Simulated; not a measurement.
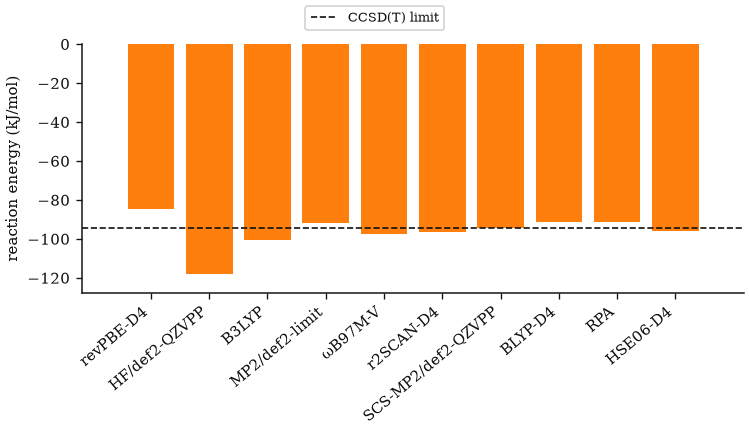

Electronic reaction energy of CH₅FOSn (C[O][SnH2][F]) + SiNH₃BrF (N[SiH](F)Br) → SnH₂BrF ([F][SnH2][Br]) + CH₆FNOSi (CO[SiH](N)F) (SMILES in brackets) at several levels (functionals in def2-TZVPP unless a basis is named), isolated molecules at PBE0-D4 triple-zeta geometries, minima by their frequencies, no zero-point or thermal terms. The line is frozen-core CCSD(T) at the basis limit (MP2 extrapolated from triple and quadruple zeta, plus CCSD(T) less MP2 in a smaller set). RPA holds a correlation term that converges slowly with the basis, so part of the distance to the limit is basis error. No dispersion term is added to B3LYP. The distance of SCS-MP2/def2-QZVPP to the limit includes basis error. Core potentials past Kr.

**What do zero-point energy and temperature add?**

Zero-point change 2.4 kJ/mol; at 298.15 K and 1 bar the CCSD(T) limit plus thermal terms gives an enthalpy of reaction of −92.1 and a free energy of −91.7 kJ/mol (harmonic PBE0-D4 modes, ideal gas).

**Give the values.**

```tsv
level	kJ/mol	less CCSD(T) limit
revPBE-D4	−84.8	9.6
HF/def2-QZVPP	−118.2	−23.8
B3LYP	−100.6	−6.2
MP2/def2-limit	−92.0	2.4
ωB97M-V	−97.4	−3.0
r2SCAN-D4	−96.3	−1.9
SCS-MP2/def2-QZVPP	−94.3	0.1
BLYP-D4	−91.4	3.0
RPA	−91.3	3.1
HSE06-D4	−96.0	−1.6
CCSD(T) limit	−94.4	0.0
```

Note: no scalar relativity up to krypton; outer-core shells are correlated without core-valence functions, which makes the correlated values less sure; spin-orbit coupling is left out, and with Sn it can shift these values; one conformer of each flexible molecule.
